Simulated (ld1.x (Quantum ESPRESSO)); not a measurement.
# Europium: generating and testing a TM potential

Aim: build the potential from the settings below, then test how well it stands in for the atom: other configurations, scattering, ghost states and the plane-wave cutoff that it needs.

Method: ld1.x (Quantum ESPRESSO) 7.5, PBE, scalar-relativistic.

**1. The atom and the settings**

Typed settings, in words:

| Quantity | Value |
| --- | --- |
| element | europium (Eu, Z = 63) |
| type | norm-conserving Troullier–Martins (Kleinman–Bylander form) |
| frozen core | [Kr] 4d10 |
| valence charge | 17 |
| reference configuration | 4f7 5s2 5p6 5d0 6s1 6p1 |
| partial waves | 5s (bound): rc 1.30 bohr; 5p (bound): rc 1.65 bohr; 5d (bound, empty): rc 3.45 bohr; 4f (bound): rc 1.30 bohr |
| occupied shells without a wave | 6p, 6s |
| local potential | all-electron potential smoothed inside 2.20 bohr (lloc = -1) |
| core correction | Bessel-smoothed model core inside 0.90 bohr |

**2. The generation run**

Input file Eu.in:

```
 &input
   title='Eu', zed=63., rel=1, dft='PBE', iswitch=3,
   config='[Xe] 4f7 5d0 6s1 6p1',
   nld=4, rlderiv=3.75, eminld=-5.0, emaxld=5.0, deld=0.02
 /
 &inputp
   pseudotype=2, tm=.true., lloc=-1, rcloc=2.20,
   nlcc=.true., new_core_ps=.true., rcore=0.90,
   file_pseudopw='Eu.UPF', file_wfcaegen='ae.wfc', file_wfcncgen='nc.wfc', file_beta='beta', file_chi='chi'
 /
4
5S  1  0   2.00   0.00  1.30  1.30  0.0
5P  2  1   6.00   0.00  1.65  1.65  0.0
5D  3  2   0.00   0.00  3.45  3.45  0.0
4F  4  3   7.00   0.00  1.30  1.30  0.0
 &test
   configts(1)='4f7 5s2 5p6 5d0 6s1 6p1'
 /
```

Run with:

```sh
$ ld1.x < Eu.in > Eu.out
```

Output in Eu.out (without the banner and most projector matrices):

```text
     Program LD1 v.7.5
     --------------------------- All-electron run ----------------------------

     Eu
     scalar relativistic calculation

     atomic number is 63.00
     dft =PBE   lsd =0 sic =0 latt =0  beta=0.20 tr2=1.0E-14
     Exchange-correlation= PBE
                           (   1   4   3   4   0   0   0)
     mesh =1261 r(mesh) = 100.16965 a.u. xmin = -7.00 dx = 0.01250
     1 Ry =  13.60569312 eV, c = 137.03599908

     n l     nl                  e(Ry)          e(Ha)          e(eV)
     1 0     1S 1( 2.00)     -3555.3336     -1777.6668    -48372.7780
     2 0     2S 1( 2.00)      -583.9074      -291.9537     -7944.4652
     2 1     2P 1( 6.00)      -520.2152      -260.1076     -7077.8881
     3 0     3S 1( 2.00)      -128.5647       -64.2824     -1749.2119
     3 1     3P 1( 6.00)      -108.7466       -54.3733     -1479.5730
     4 0     4S 1( 2.00)       -25.5993       -12.7996      -348.2959
     4 1     4P 1( 6.00)       -19.0817        -9.5409      -259.6204
     3 2     3D 1(10.00)       -82.2668       -41.1334     -1119.2972
     5 0     5S 1( 2.00)        -3.3828        -1.6914       -46.0255
     5 1     5P 1( 6.00)        -1.8462        -0.9231       -25.1195
     4 2     4D 1(10.00)       -10.0054        -5.0027      -136.1309
     4 3     4F 1( 7.00)        -0.2962        -0.1481        -4.0294
     5 2     5D 1( 0.00)        -0.1867        -0.0933        -2.5400
     6 0     6S 1( 1.00)        -0.3201        -0.1601        -4.3552
     6 1     6P 1( 1.00)        -0.1313        -0.0656        -1.7861

     final scf error:  7.4E-15 reached in  38 iterations

     Etot =  -21687.950856 Ry,  -10843.975428 Ha, -295079.603811 eV

     Ekin =   23236.935676 Ry,   11618.467838 Ha,  316154.615925 eV
     Encl =  -52859.274342 Ry,  -26429.637171 Ha, -719187.065397 eV
     Eh   =    8418.314633 Ry,    4209.157316 Ha,  114537.005506 eV
     Exc  =    -483.926823 Ry,    -241.963411 Ha,   -6584.159844 eV

     normalization and overlap integrals

     s(1S/1S) =  1.000000  <r> =   0.0223  <r2> =    0.0007  r(max) =   0.0142
     s(2S/2S) =  1.000000  <r> =   0.0951  <r2> =    0.0107  r(max) =   0.0806
     s(2P/2P) =  1.000000  <r> =   0.0839  <r2> =    0.0086  r(max) =   0.0652
     s(3S/3S) =  1.000000  <r> =   0.2495  <r2> =    0.0711  r(max) =   0.2275
     s(3P/3P) =  1.000000  <r> =   0.2480  <r2> =    0.0713  r(max) =   0.2247
     s(4S/4S) =  1.000000  <r> =   0.5660  <r2> =    0.3616  r(max) =   0.5256
     s(4P/4P) =  1.000000  <r> =   0.5994  <r2> =    0.4086  r(max) =   0.5526
     s(3D/3D) =  1.000000  <r> =   0.2259  <r2> =    0.0600  r(max) =   0.1839
     s(5S/5S) =  1.000000  <r> =   1.3805  <r2> =    2.1454  r(max) =   1.2298
     s(5P/5P) =  1.000000  <r> =   1.6266  <r2> =    3.0109  r(max) =   1.4111
     s(4D/4D) =  1.000000  <r> =   0.6542  <r2> =    0.4968  r(max) =   0.5737
     s(4F/4F) =  1.000000  <r> =   0.9717  <r2> =    1.3172  r(max) =   0.5956
     s(5D/5D) =  1.000000  <r> =   3.1315  <r2> =   12.2496  r(max) =   2.1051
     s(6S/6S) =  1.000000  <r> =   4.1772  <r2> =   19.8151  r(max) =   3.5586
     s(6P/6P) =  1.000000  <r> =   5.7494  <r2> =   37.7805  r(max) =   4.8036

     ------------------------ End of All-electron run ------------------------

     --------------------- Generating NC pseudopotential ---------------------

      Generating local potential from pseudized AE potential:
      Matching radius rcloc =   2.2000

      Local pseudo, rcloc= 2.186 Estimated cut-off energy=     5.22 Ry

      Computing core charge for nlcc:

       r > 0.91 : true rho core
      Core charge pseudized with two Bessel functions
      Integrated core pseudo-charge :  26.00

      Wfc   5S  rcut= 1.293  Using Troullier-Martins method

      Wfc   5P  rcut= 1.660  Using Troullier-Martins method

      Wfc   5D  rcut= 3.428  Using Troullier-Martins method

      Wfc   4F  rcut= 1.293  Using Troullier-Martins method

     ------------------- End of pseudopotential generation -------------------

     [... the all-electron block is printed once more ...]


     Computing logarithmic derivative in   3.76457
     Computing logarithmic derivative in   3.76457
     Computing the partial wave expansion
     R is outside the sphere for l=    0 j= 0.00
     R is outside the sphere for l=    1 j= 0.00
     R is outside the sphere for l=    2 j= 0.00
     R is outside the sphere for l=    3 j= 0.00

     ---------------------- Testing the pseudopotential ----------------------

     Eu
     scalar relativistic calculation

     atomic number is 63.00   valence charge is 17.00
     dft =PBE   lsd =0 sic =0 latt =0  beta=0.20 tr2=1.0E-14
     mesh =1261 r(mesh) = 100.16965 xmin = -7.00 dx = 0.01250

     n l     nl             e AE (Ry)        e PS (Ry)    De AE-PS (Ry)
     4 3     4F   1( 7.00)       -0.29615       -0.29614       -0.00001
     1 0     5S   1( 2.00)       -3.38281       -3.38286        0.00004
     2 1     5P   1( 6.00)       -1.84625       -1.84626        0.00001
     3 2     5D   1( 0.00)       -0.18669       -0.18669       -0.00000
     2 0     6S   1( 1.00)       -0.32010       -0.31126       -0.00884  !
     3 1     6P   1( 1.00)       -0.13127       -0.13033       -0.00095

     eps = 7.4E-15  iter = 18

     Etot =  -21687.950856 Ry,  -10843.975428 Ha, -295079.603811 eV
     Etotps =  -270.501558 Ry,    -135.250779 Ha,   -3680.361181 eV

     Ekin =     200.797213 Ry,     100.398606 Ha,    2731.985258 eV
     Encl =    -397.130664 Ry,    -198.565332 Ha,   -5403.237941 eV
     Ehrt =     171.503599 Ry,      85.751800 Ha,    2333.425343 eV
     Ecxc =    -113.315991 Ry,     -56.657996 Ha,   -1541.742605 eV
     (Ecc =     -82.287708 Ry,     -41.143854 Ha,   -1119.581296 eV)
     Epseu=    -132.355715 Ry,     -66.177857 Ha,   -1800.791235 eV

     ---------------------- End of pseudopotential test ----------------------
```

It took 2 s on 1 thread of Neoverse-V2, shared host. This counts the later configuration tests of the new file too.

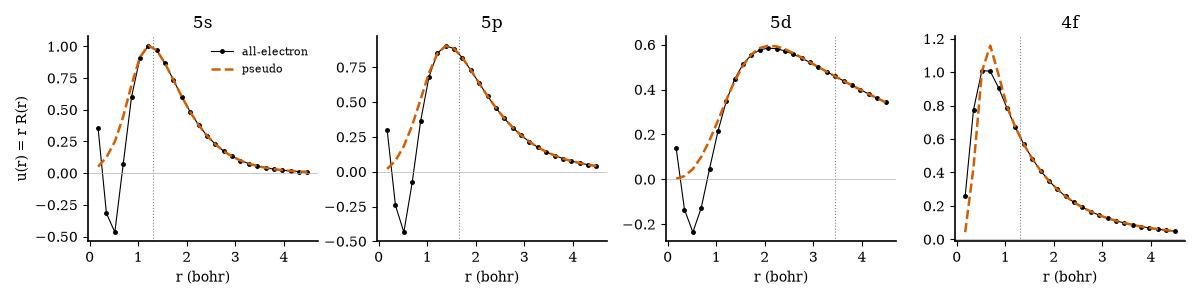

Bound waves of the atom and their pseudo partners (5s, 5p, 5d, 4f), with the matching radii dotted. The curves join 26 sampled radii, too few to resolve the innermost nodes.

**3. Transferability test**

Input file Eu.test.in:

```
 &input
   title='Eu', zed=63., rel=1, dft='PBE', iswitch=2,
   config='[Xe] 4f7 5d0 6s1 6p1'
 /
 &test
   file_pseudo='Eu.UPF', nconf=8,
   configts(1)='4f7 5s2 5p6 5d0 6s1 6p1',
   configts(2)='4f7 5s2 5p6 5d0 6s2 6p0',
   configts(3)='4f7 5s2 5p6 5d0 6s1 6p0',
   configts(4)='4f7 5s2 5p6 5d0 6s0 6p0',
   configts(5)='4f6 5s2 5p6 5d0 6s0 6p0',
   configts(6)='4f7 5s2 5p6 5d0 6s0 6p2',
   configts(7)='4f7 5s2 5p6 5d1 6s0 6p0',
   configts(8)='4f5 5s2 5p6 5d0 6s0 6p0'
 /
```

Run with:

```sh
$ ld1.x < Eu.test.in > Eu.test.out
```

Eu.test.out, the pseudopotential blocks, each with the warnings that came before it:

```text
     ---------------------- Testing the pseudopotential ----------------------

     Eu
     scalar relativistic calculation

     atomic number is 63.00   valence charge is 17.00
     dft =PBE   lsd =0 sic =0 latt =0  beta=0.20 tr2=1.0E-14
     mesh =1261 r(mesh) = 100.16965 xmin = -7.00 dx = 0.01250

     n l     nl             e AE (Ry)        e PS (Ry)    De AE-PS (Ry)
     4 3     4F   1( 7.00)       -0.29615       -0.29614       -0.00001
     1 0     5S   1( 2.00)       -3.38281       -3.38286        0.00004
     2 1     5P   1( 6.00)       -1.84625       -1.84626        0.00001
     3 2     5D   1( 0.00)       -0.18669       -0.18669       -0.00000
     2 0     6S   1( 1.00)       -0.32010       -0.31126       -0.00884  !
     3 1     6P   1( 1.00)       -0.13127       -0.13033       -0.00095

     eps = 3.7E-15  iter = 18

     Etot =  -21687.950856 Ry,  -10843.975428 Ha, -295079.603810 eV
     Etotps =  -270.501558 Ry,    -135.250779 Ha,   -3680.361188 eV

     Ekin =     200.797213 Ry,     100.398607 Ha,    2731.985266 eV
     Encl =    -397.130663 Ry,    -198.565332 Ha,   -5403.237936 eV
     Ehrt =     171.503599 Ry,      85.751799 Ha,    2333.425337 eV
     Ecxc =    -113.315991 Ry,     -56.657996 Ha,   -1541.742605 eV
     (Ecc =     -82.287708 Ry,     -41.143854 Ha,   -1119.581296 eV)
     Epseu=    -132.355716 Ry,     -66.177858 Ha,   -1800.791249 eV

     ---------------------- End of pseudopotential test ----------------------

     ---------------------- Testing the pseudopotential ----------------------

     Eu
     [...]
     n l     nl             e AE (Ry)        e PS (Ry)    De AE-PS (Ry)
     4 3     4F   1( 7.00)       -0.19965       -0.20996        0.01031  !
     1 0     5S   1( 2.00)       -3.28277       -3.29314        0.01038  !
     2 1     5P   1( 6.00)       -1.74730       -1.75717        0.00987  !
     3 2     5D   1( 0.00)       -0.11443       -0.12052        0.00610  !
     2 0     6S   1( 2.00)       -0.26626       -0.26276       -0.00350
     3 1     6P   1( 0.00)       -0.08792       -0.09522        0.00730  !

     eps = 9.0E-15  iter = 19

     Etot =  -21688.134426 Ry,  -10844.067213 Ha, -295082.101416 eV
     Etotps =  -270.675996 Ry,    -135.337998 Ha,   -3682.734535 eV
     dEtot_ae =      -0.183571 Ry
     dEtot_ps =      -0.174438 Ry,   Delta E=      -0.009133 Ry

     [...]
     ---------------------- End of pseudopotential test ----------------------

     ---------------------- Testing the pseudopotential ----------------------

     Eu
     [...]
     n l     nl             e AE (Ry)        e PS (Ry)    De AE-PS (Ry)
     4 3     4F   1( 7.00)       -0.65419       -0.66075        0.00656  !
     1 0     5S   1( 2.00)       -3.74202       -3.74864        0.00662  !
     2 1     5P   1( 6.00)       -2.20537       -2.21163        0.00626  !
     3 2     5D   1( 0.00)       -0.52385       -0.53366        0.00981  !
     2 0     6S   1( 1.00)       -0.62670       -0.63402        0.00732  !
     3 1     6P   1( 0.00)       -0.39243       -0.41851        0.02608  !

     eps = 1.0E-15  iter = 18

     Etot =  -21687.692061 Ry,  -10843.846031 Ha, -295076.082731 eV
     Etotps =  -270.231905 Ry,    -135.115953 Ha,   -3676.692374 eV
     dEtot_ae =       0.258795 Ry
     dEtot_ps =       0.269653 Ry,   Delta E=      -0.010858 Ry

     [...]
     ---------------------- End of pseudopotential test ----------------------

     ---------------------- Testing the pseudopotential ----------------------

     Eu
     [...]
     n l     nl             e AE (Ry)        e PS (Ry)    De AE-PS (Ry)
     4 3     4F   1( 7.00)       -1.18690       -1.18209       -0.00482
     1 0     5S   1( 2.00)       -4.28010       -4.27547       -0.00463
     2 1     5P   1( 6.00)       -2.73905       -2.73548       -0.00357
     3 2     5D   1( 0.00)       -1.00115       -1.00966        0.00851  !
     2 0     6S   1( 0.00)       -1.02646       -1.04589        0.01944  !
     3 1     6P   1( 0.00)       -0.72712       -0.78826        0.06114  !

     eps = 6.6E-16  iter = 11

     Etot =  -21686.866256 Ry,  -10843.433128 Ha, -295064.847080 eV
     Etotps =  -269.394564 Ry,    -134.697282 Ha,   -3665.299766 eV
     dEtot_ae =       1.084600 Ry
     dEtot_ps =       1.106994 Ry,   Delta E=      -0.022394 Ry

     [...]
     ---------------------- End of pseudopotential test ----------------------

     ---------------------- Testing the pseudopotential ----------------------

     Eu
     [...]
     n l     nl             e AE (Ry)        e PS (Ry)    De AE-PS (Ry)
     4 3     4F   1( 6.00)       -2.43265       -2.46761        0.03496  !
     1 0     5S   1( 2.00)       -5.35666       -5.35575       -0.00091
     2 1     5P   1( 6.00)       -3.74331       -3.73882       -0.00449
     3 2     5D   1( 0.00)       -1.80639       -1.79766       -0.00872  !
     2 0     6S   1( 0.00)       -1.63452       -1.63833        0.00381
     3 1     6P   1( 0.00)       -1.24859       -1.30506        0.05647  !

     eps = 1.3E-15  iter = 10

     Etot =  -21685.072764 Ry,  -10842.536382 Ha, -295040.445375 eV
     Etotps =  -267.591465 Ry,    -133.795732 Ha,   -3640.767353 eV
     dEtot_ae =       2.878092 Ry
     dEtot_ps =       2.910093 Ry,   Delta E=      -0.032001 Ry

     [...]
     ---------------------- End of pseudopotential test ----------------------

     ---------------------- Testing the pseudopotential ----------------------

     Eu
     [...]
     n l     nl             e AE (Ry)        e PS (Ry)    De AE-PS (Ry)
     4 3     4F   1( 7.00)       -0.38468       -0.37512       -0.00956  !
     1 0     5S   1( 2.00)       -3.47462       -3.46532       -0.00930  !
     2 1     5P   1( 6.00)       -1.93649       -1.92779       -0.00870  !
     3 2     5D   1( 0.00)       -0.25182       -0.24682       -0.00500  !
     2 0     6S   1( 0.00)       -0.36517       -0.35235       -0.01282  !
     3 1     6P   1( 2.00)       -0.16672       -0.15990       -0.00682  !

     eps = 8.8E-15  iter = 12

     Etot =  -21687.757352 Ry,  -10843.878676 Ha, -295076.971059 eV
     Etotps =  -270.314759 Ry,    -135.157380 Ha,   -3677.819659 eV
     dEtot_ae =       0.193504 Ry
     dEtot_ps =       0.186799 Ry,   Delta E=       0.006705 Ry

     [...]
     ---------------------- End of pseudopotential test ----------------------

     BEWARE! Errors in PS-KS equations
     ---------------------- Testing the pseudopotential ----------------------

     Eu
     [...]
     n l     nl             e AE (Ry)        e PS (Ry)    De AE-PS (Ry)
     4 3     4F   1( 7.00)       -0.52805       -0.53990        0.01185  !
     1 0     5S   1( 2.00)       -3.60834       -3.61616        0.00782  !
     2 1     5P   1( 6.00)       -2.07985       -2.08674        0.00689  !
     3 2     5D   1( 1.00)       -0.44008       -0.45501        0.01493  !
     2 0     6S   1( 0.00)       -0.56935       -0.58574        0.01639  !
     3 1     6P   1( 0.00)       -0.35124       -0.38764        0.03640  !

     eps = 8.7E-15  iter = 12

     Etot =  -21687.575657 Ry,  -10843.787828 Ha, -295074.498964 eV
     Etotps =  -270.115447 Ry,    -135.057724 Ha,   -3675.107882 eV
     dEtot_ae =       0.375199 Ry
     dEtot_ps =       0.386111 Ry,   Delta E=      -0.010912 Ry

     [...]
     ---------------------- End of pseudopotential test ----------------------

     Warning: n=2, l=0 expected 1 nodes, found 2
     Warning: n=4, l=3 expected 0 nodes, found 1
     ---------------------- Testing the pseudopotential ----------------------

     Eu
     [...]
     n l     nl             e AE (Ry)        e PS (Ry)    De AE-PS (Ry)
     4 3     4F   1( 5.00)       -3.87829       -3.97424        0.09595  !
     1 0     5S   1( 2.00)       -6.54991       -6.56032        0.01041  !
     2 1     5P   1( 6.00)       -4.85445       -4.85479        0.00034
     3 2     5D   1( 0.00)       -2.72661       -2.69644       -0.03018  !
     2 0     6S   1( 0.00)       -2.32077       -2.40202        0.08125  !
     3 1     6P   1( 0.00)       -1.85523       -1.89741        0.04218  !

     eps = 4.8E-15  iter =  9

     Etot =  -21681.928887 Ry,  -10840.964443 Ha, -294997.670747 eV
     Etotps =  -264.386238 Ry,    -132.193119 Ha,   -3597.158015 eV
     dEtot_ae =       6.021969 Ry
     dEtot_ps =       6.115320 Ry,   Delta E=      -0.093351 Ry

     [...]
     ---------------------- End of pseudopotential test ----------------------
```

1 test gave no usable energy difference (4f7 5s2 5p6 5d1 6s0 6p0).

Excitation and ionisation energies from 4f7 5s2 5p6 5d0 6s1 6p1, with the error of the potential. A star marks tests that logged a warning.

| valence configuration | charge | ΔE all-electron (eV) | error AE − PS (meV) |
| --- | --- | --- | --- |
| 4f7 5s2 5p6 5d0 6s2 6p0 | 0 | -2.498 | -124 |
| 4f7 5s2 5p6 5d0 6s1 6p0 | +1 | 3.521 | -148 |
| 4f7 5s2 5p6 5d0 6s0 6p0 | +2 | 14.757 | -305 |
| 4f6 5s2 5p6 5d0 6s0 6p0 | +3 | 39.158 | -435 |
| 4f7 5s2 5p6 5d0 6s0 6p2 | 0 | 2.633 | +91 |
| 4f5 5s2 5p6 5d0 6s0 6p0 * | +4 | 81.933 | -1270 |

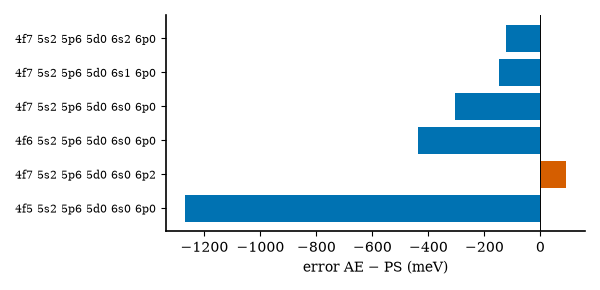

Error of the potential in each test configuration.

**4. Does it scatter like the atom?**

Taken from the files of the generation run. The phase is arctan(r·u′/u) with u = r·R, unwrapped, with energies in Ry. A pole is an energy at which the radial function vanishes at the test radius. The pseudo phase is shifted by a multiple of π to meet the all-electron one at the reference energy. Levels narrower than the energy grid can be missing from the poles. The last column is the largest difference on the grid between −1 and +1 Ry.

| channel | radius (bohr) | reference (Ry) | poles AE | poles PS | window around the reference with phases within 0.05 rad (Ry) | largest difference near zero (rad) |
| --- | --- | --- | --- | --- | --- | --- |
| s | 3.77 | -3.38 | -3.38, 0.74 | -3.38, 0.82 | below -0.5 | 0.107 |
| p | 3.77 | -1.85 | -1.82, 1.57 | -1.82, 1.62 | below 3.1 | 0.041 |
| d | 3.77 | -0.19 | 0.12, 3.15 | 0.12, 3.28 | below 1.2 | 0.016 |
| f | 3.77 | -0.30 | -0.28, 2.05 | -0.28, 2.15 | below 0.8 | 0.089 |

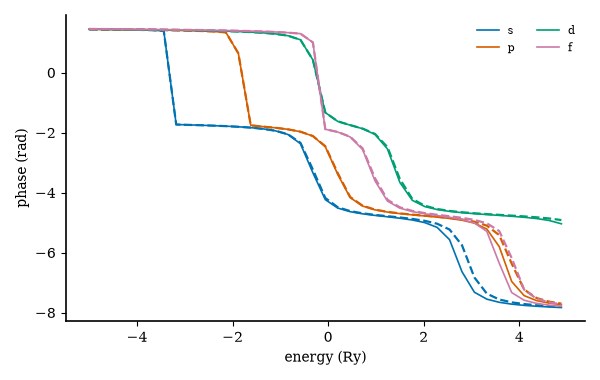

All-electron (solid) and pseudo (dashed) phases against energy.

**5. Cutoff and ghost test in a Bessel basis**

A separate test, outside the generator: the pseudo-atom's Hamiltonian at the reference potential is diagonalised in spherical Bessel functions j_l(qr) that vanish at 20 bohr, with q² up to the cutoff.

All-electron valence levels (Ry): 5s -3.3828, 6s -0.3201, 5p -1.8462, 6p -0.1313, 5d -0.1867, 4f -0.2962. The lowest levels of each channel (Ry) by cutoff; the last column sums, over occupied levels, occupation times the distance from the level at 400 Ry. A positive value at high cutoff is not a bound level.

```csv
cutoff (Ry),s #1,s #2,p #1,p #2,d #1,f #1,Σ f·Δε (mRy)
8,-2.6008,-0.2237,-1.7474,-0.1223,-0.1621,0.0704,4818.2
25,-3.3451,-0.3066,-1.8303,-0.1290,-0.1867,0.0704,2742.6
50,-3.3712,-0.3099,-1.8446,-0.1302,-0.1867,0.0704,2600.3
100,-3.3820,-0.3112,-1.8462,-0.1303,-0.1867,0.0703,2566.9
180,-3.3828,-0.3113,-1.8463,-0.1303,-0.1867,-0.2782,125.4
230,-3.3828,-0.3113,-1.8463,-0.1303,-0.1867,-0.2956,3.5
400,-3.3828,-0.3113,-1.8463,-0.1303,-0.1867,-0.2961,0.0
```

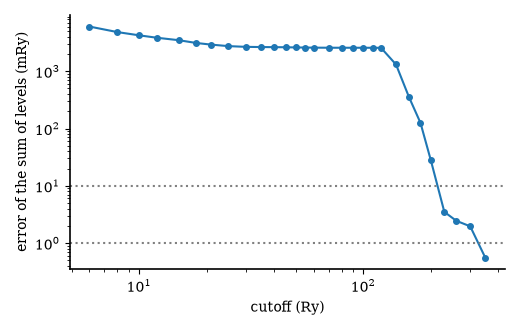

Occupation-weighted error of the valence levels against the cutoff; the dotted lines mark 10 and 1 mRy.

The sum stays within 10 mRy from 230 Ry and within 1 mRy only somewhere over 300 Ry. The sum leaves out empty levels, which can need more. Ghost test: no level below the all-electron spectrum of its channel (s, p, d, f tested).

**6. Outcome**

| quantity | value |
| --- | --- |
| cutoffs for 10 and 1 mRy, occupied levels | 230 Ry and over 300 Ry |
| bound ghosts | none found |
| largest miss of a reference level | 120 meV (6s) |
| largest test error (AE − PS) | -1270 meV, for 4f5 5s2 5p6 5d0 6s0 6p0 (one of 2 tests with a warning) (1 test unsolved) |
| largest phase difference near zero energy, channels read | 0.107 rad |

In words: Already in the reference configuration the 6s level is off by 120 meV; it has no partial wave or projector of its own. The worst unpolarised test, 4f5 5s2 5p6 5d0 6s0 6p0, is off by 1270 meV on 81.9 eV; by total energies transferability rates as poor. That test lies far up in energy; among those under 40 eV, nearer to bonding, the largest error is 435 meV. Of the tests 1 gave no usable energy difference, which is a warning in itself. The potential is very hard: the looser tolerance needs 230 Ry. The tighter tolerance needs over 300 Ry, and converged work needs a cutoff nearer that. The slowest occupied level is 4f: taken alone it needs 230 Ry to come within 1 mRy, against 100 Ry for 5s. It is free of bound ghosts as far as tested. Of the channels read, s scatters worst near zero energy, by up to 0.11 rad. These are tests on the free atom; a crystal test is still owed.
